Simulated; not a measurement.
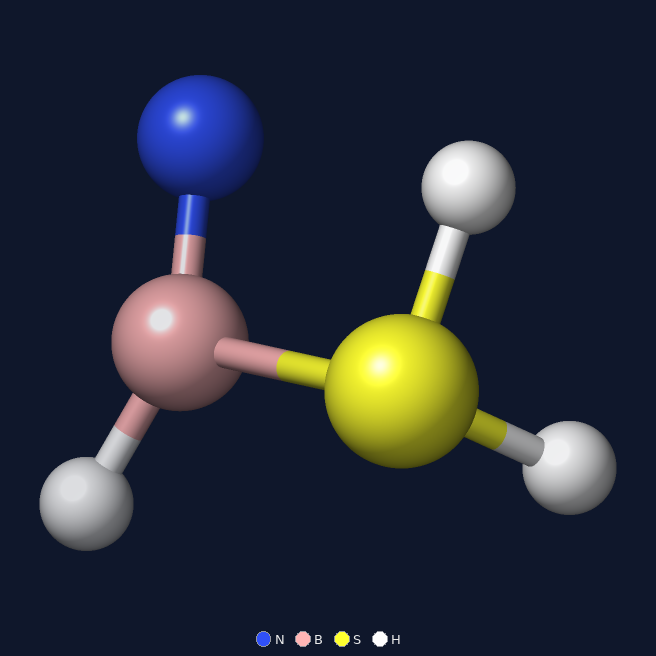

The species is neutral and a spin doublet. Computed geometry: PBE-D4/def2-SVP optimisation. No frequency run is at hand to confirm it as a minimum. Level of theory: UKS PBE-D4/def2-SVP.

What is the ⟨S²⟩ of the determinant?

Answer. 0.757.

What is the dipole moment?

Answer. 4.96 D.

Cost: the run behind this (6 atoms in its input) took 19 s of wall time on 2 threads of Arm Neoverse V2. The host was shared, so the time is rough. The program was a development build.
